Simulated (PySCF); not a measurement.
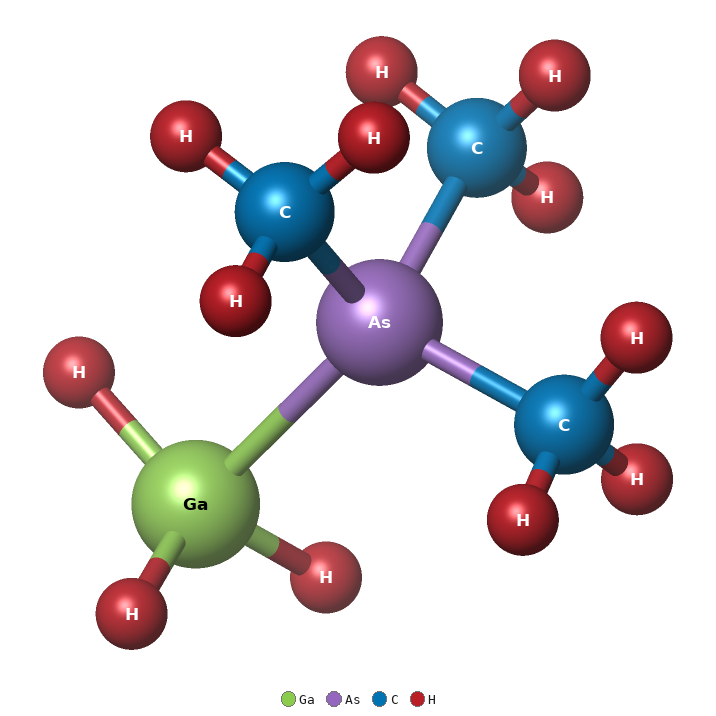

Simulated data, not a measurement (program: PySCF).

Rendered structure (ball-and-stick style).

Describe the molecule.

The molecule is C₃H₁₂AsGa. Coordination: 1 Ga tetrahedral; 1 As tetrahedral; 3 C tetrahedral.

The PBE0-D3(BJ)/def2-SVP geometry optimisation behind this (17 atoms in its input) took 5.9 min of wall time on one thread of Intel Xeon at 2.5 GHz, with a peak memory of 0.71 GiB. The host was shared with other jobs, which can slow a run.
